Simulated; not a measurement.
# Mo(110) / 4.5 Å / 2 layers Ta(110) / 4.5 Å / Mo(110) under bias, part 2 of 2

Does scattering inside the middle film matter for Mo(110) / 4.5 Å / 2 layers Ta(110) / 4.5 Å / Mo(110)?

unnamed code; plane-wave DFT, PBE, PAW files; density and current solved under bias between two reservoirs (Landauer), atoms on ideal sites.

So far. Step 2 (With a voltage probe of 50 meV): The biased cycles converged, and the potential of a lead differs from one period to the next by at most 86 meV, more than the few hundredths of an eV wanted.

## Step 3: Coherent transport alone

The probe is taken away, which leaves coherent transport: elastic scattering and the film's resonances stay, the loss of phase and energy in the film goes, and states bound in the film are filled by rule, by the side they lie on.

The input, input.yaml:

```yaml
crystal:
  lattice:
    - [1.5735, -2.2252650404, 0.0]
    - [1.5735, 2.2252650404, 0.0]
    - [0.0, 0.0, 70.077139145]
  atoms:
    - { symbol: Mo, position: [0.0, 0.0, 0.0998899225] }
    - { symbol: Mo, position: [0.5, 0.5, 0.13164443] }
    - { symbol: Mo, position: [0.0, 0.0, 0.1633989375] }
    - { symbol: Mo, position: [0.5, 0.5, 0.195153445] }
    - { symbol: Mo, position: [0.0, 0.0, 0.2269079525] }
    - { symbol: Mo, position: [0.5, 0.5, 0.25866246] }
    - { symbol: Mo, position: [0.0, 0.0, 0.2904169675] }
    - { symbol: Mo, position: [0.5, 0.5, 0.322171475] }
    - { symbol: Mo, position: [0.0, 0.0, 0.3539259825] }
    - { symbol: Mo, position: [0.5, 0.5, 0.38568049] }
    - { symbol: Mo, position: [0.0, 0.0, 0.4174349975] }
    - { symbol: Ta, position: [0.5, 0.5, 0.4816499477] }
    - { symbol: Ta, position: [0.0, 0.0, 0.5183500523] }
    - { symbol: Mo, position: [0.0, 0.0, 0.5825650025] }
    - { symbol: Mo, position: [0.5, 0.5, 0.61431951] }
    - { symbol: Mo, position: [0.0, 0.0, 0.6460740175] }
    - { symbol: Mo, position: [0.5, 0.5, 0.677828525] }
    - { symbol: Mo, position: [0.0, 0.0, 0.7095830325] }
    - { symbol: Mo, position: [0.5, 0.5, 0.74133754] }
    - { symbol: Mo, position: [0.0, 0.0, 0.7730920475] }
    - { symbol: Mo, position: [0.5, 0.5, 0.804846555] }
    - { symbol: Mo, position: [0.0, 0.0, 0.8366010625] }
    - { symbol: Mo, position: [0.5, 0.5, 0.86835557] }
    - { symbol: Mo, position: [0.0, 0.0, 0.9001100775] }
kpoints:
  mp_grid: { grid: [8, 8, 1] }
hamiltonian:
  xc: pbe
scf:
  occupations: { method: fermi_dirac, width: 0.1 }
  max_iter: 80
output:
  current_voltage:
    leads: [[4, 6], [17, 19]]
    bias: [0.5]
    kmesh: [14, 14]
    de: 0.036
    electrode_ends: [10, 13]
  write_potential: true
  write_density: true
  volumetric_format: npy
```

The run is started by

```console
$ dft run input.yaml --threads 4 --pin off --max-ram 15360MiB --backend cpu --events-out ev --progress --plain --runs-dir out
```

Numbers of over 12 decimals in the logs are rounded to 6 here.

What it wrote:

```text
[...]
Crystal: 24 atoms, lattice volume = 490.744 Å³
Basis set: ecut = 420 eV, 9749 PW (Γ)
Bands: 201, of which v1, the nominal top of the filled ones, is band 167 counted from 1 (166 counted from 0)
Symmetry: 4 space group operations
[...]
k-points: 21 of 64
[...]
SCF iter   1: F=—  HF=-128890.402667 eV  |F-HF|=—  |Δ(HF+E_count)|=         —  Δρ=6.68e-3  dr2=4.23e1  ethr=1.77e-3  ⟨swp⟩=7.4  Hψ=18384  notcnv=0  defer=2
[...]
SCF iter   9: F=-128890.291924 eV  HF=-128890.291924 eV  |F-HF|=5.33e-9  |Δ(HF+E_count)|=   3.96e-9  Δρ=9.47e-7  dr2=1.44e-8  ethr=2.99e-11  ⟨swp⟩=7.5  Hψ=11688  notcnv=0
SCF 1 converged in 9 iterations: F = -128890.291924 eV  dr2 = 1.44e-8
[...]
bias +0 V, iteration  1: dr2 1.76e-2 eV, mean Fermi level 15.2013 eV
bias +0 V, iteration  2: dr2 1.01e-3 eV, mean Fermi level 15.2021 eV
bias +0 V, iteration  3: dr2 1.49e-4 eV, mean Fermi level 15.2028 eV
bias +0 V, iteration  4: dr2 5.44e-6 eV, mean Fermi level 15.2030 eV
bias +0 V, iteration  5: dr2 8.12e-7 eV, mean Fermi level 15.2031 eV
bias +0 V, iteration  6: dr2 5.34e-8 eV, mean Fermi level 15.2031 eV
bias +0.5 V, iteration  1: dr2 3.16e2 eV, mean Fermi level 15.1815 eV
bias +0.5 V, iteration  2: dr2 5.48e1 eV, mean Fermi level 15.2029 eV
bias +0.5 V, iteration  3: dr2 5.29e-1 eV, mean Fermi level 15.2081 eV
bias +0.5 V, iteration  4: dr2 2.87e-2 eV, mean Fermi level 15.2081 eV
bias +0.5 V, iteration  5: dr2 2.00e-3 eV, mean Fermi level 15.2073 eV
bias +0.5 V, iteration  6: dr2 6.73e-4 eV, mean Fermi level 15.2072 eV
bias +0.5 V, iteration  7: dr2 1.44e-4 eV, mean Fermi level 15.2071 eV
bias +0.5 V, iteration  8: dr2 5.89e-6 eV, mean Fermi level 15.2070 eV
bias +0.5 V, iteration  9: dr2 1.78e-6 eV, mean Fermi level 15.2070 eV
bias +0.5 V, iteration 10: dr2 2.70e-8 eV, mean Fermi level 15.2070 eV
transmission: 291 of 2907 steps passed
transmission: 582 of 2907 steps passed
[...]
transmission: 2907 of 2907 steps passed
[...]
SCF converged after 9 iterations
Free energy (F): -128890.291924 eV
[...]
Internal energy: -128889.673242 eV  (E = F + TS)
E sigma→0 (E₀):  -128889.982583 eV
Entropy (-TS):   -0.618682 eV (-25.778 meV/atom)
Fermi energy:    15.201765 eV
[...]
--- Band table (eV; the first three rows and the last of 21) ---
  k-point 0: bands = [... 163 lower, 14.3800, 14.4133, 14.5426, 14.5434, 14.7471, 14.8679, 15.0614, 15.0623, ... 30 higher]
  k-point 1: bands = [... 163 lower, 14.3174, 14.4884, 14.5334, 14.6464, 14.6544, 14.6860, 14.8799, 14.9219, ... 30 higher]
  k-point 2: bands = [... 163 lower, 13.9323, 13.9323, 14.2165, 14.4926, 14.5634, 15.6208, 15.6766, 15.6767, ... 30 higher]
  k-point 20: bands = [... 163 lower, 16.0033, 16.0041, 16.2109, 16.2170, 16.4526, 16.4535, 16.4742, 16.4748, ... 30 higher]
--- Current–voltage curve ---
[...]
electrodes : end at 29.25 and 40.82 Å
  density    : 382 bands, filled at a thermal energy of 1.000e-1 eV; current at 300 K
[...]
At 0 V the conductance is 6.1113e-6 S, 8.7267e13 S/m².
  At 0.5 V, more electrons lie in bound states, which couple to no lead and are filled by their side, than have moved since 0 V: before a thin film that holds them the field can be low. See output.current_voltage.electrode_ends.
```

Run time: 15 min. Hardware: 4 threads of Arm Neoverse V1, shared host; peak memory 5.9 GiB.

Numbers from this step:

```
conductance at 0 V                        : 8.73e13 S/m²
conductance at 0 V per cell               : 0.07887 G₀
current at 0.5 V                          : 3.24e-6 A
voltage drop at 0.5 V                     : 0.4455 V
I/V at the lowest positive bias, per cell : 0.08370 G₀
```

Cell area 7.003 Å². The current through one cell, I by bias:

```csv
bias (V),"current through one cell, I (μA)"
0.000,0
0.500,3.24
```

Curves for up to five of the biases; the window between the two Fermi levels is ±V/2. Table of transmission per spin, zone mean by energy, zero at the mean Fermi level; read off at these points:

```csv
energy (eV),0 V,0.5 V
-0.540,-,0.0899
-0.432,-,0.0701
-0.288,0.0983,0.0941
-0.252,0.133,0.103
-0.180,0.108,0.0900
-0.072,0.0652,0.0636
0.000,0.0712,0.0602
0.072,0.122,0.0938
0.180,0.156,0.0885
0.288,0.193,0.126
0.432,-,0.177
0.540,-,0.214
```

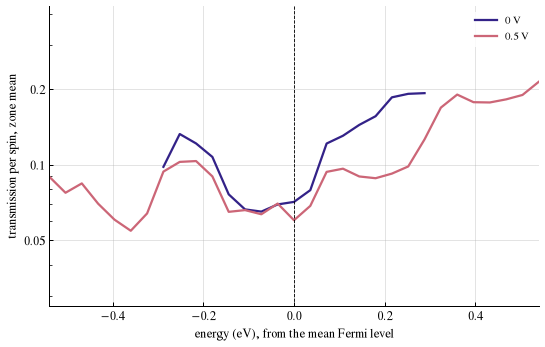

Transmission per spin, zone mean against energy.

The open channels of the leads at 0 V, zone mean by energy, zero at the Fermi level:

```csv
energy (eV),channels left,channels right
-0.288,1.10,1.10
-0.252,1.06,1.06
-0.216,1.06,1.06
-0.180,1.06,1.06
-0.144,1.06,1.06
-0.108,1,1
-0.072,1,1
-0.036,1,1
0.000,1.02,1.02
0.036,1.03,1.03
0.072,1.03,1.03
0.108,1.09,1.09
0.144,1.17,1.17
0.180,1.23,1.23
0.216,1.26,1.30
0.252,1.32,1.32
0.288,1.30,1.30
```

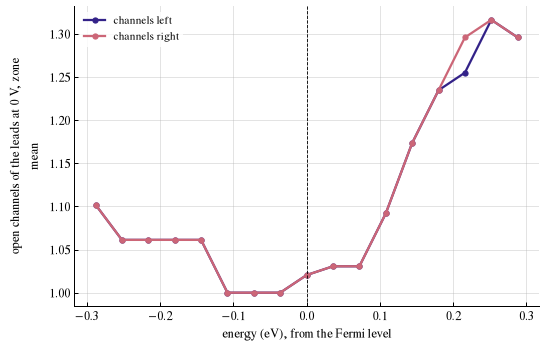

Open channels of the leads at 0 V, zone mean against energy.

Hartree potential energy less that at 0 V, planar mean, 0.5 V against z:

```csv
z (Å),"Hartree potential energy less that at 0 V, planar mean, 0.5 V (eV)"
5,0.242
10,0.254
15,0.246
20,0.230
25,0.210
30,0.186
35,0.0176
40,-0.173
45,-0.203
50,-0.223
55,-0.238
60,-0.246
65,-0.238
70,-0.00191
```

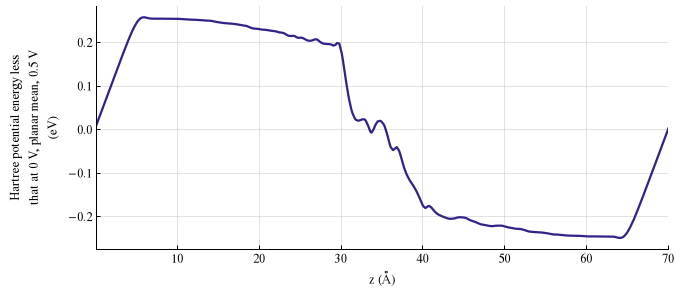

Hartree potential energy less that at 0 V, planar mean, 0.5 V against z.

The conductance at 0 V is 8.7e13 S/m², 6.8 % under the 9.4e13 S/m² of the last finished run.

## Step 4: Summary of results

| Quantity | Value |
| --- | --- |
| conductance at 0 V, with the probe | 9.4e13 S/m² |
| current density at 0.5 V, with the probe | 5.18e13 A/m² |
| voltage drop at 0.5 V, with the probe | 0.436 V |

What this shows: With the voltage probe the junction passes 5.2e13 A/m² at 0.5 V and has a conductance of 9.4e13 S/m² at 0 V. With 0.085 G0 per surface cell the junction lies between tunnelling and contact. 87.1 % of the bias falls between the cuts in the two leads at 0.5 V, the rest at the reservoirs. The leads' potential fails to repeat by up to 86 meV, more than the few hundredths of an eV wanted. On every other k-point the current with the probe differs by up to 27 % (at 0.5 V), so the mesh isn't converged. On every other k-point the current without the probe differs by up to 33 % (at 0.5 V), so the mesh isn't converged. With the voltage probe the current at 0.5 V is 1.12 times that of coherent transport alone, a difference no larger than the currents' own change on the half mesh. Spin-orbit coupling is left out, which matters for Ta. Ta(110) is compressed by 4.7 % in plane to fit Mo(110), at its own atomic volume.

[Logs are printed without paths, hosts, clocks, repeated set-up lines and the standing remarks that a program may print on its own settings, such as how far it seeks lower states.]

[Hosts, paths, dates, database ids (printed as entryN), source tags and the programs' standing remarks are cut or masked in the printed files.]
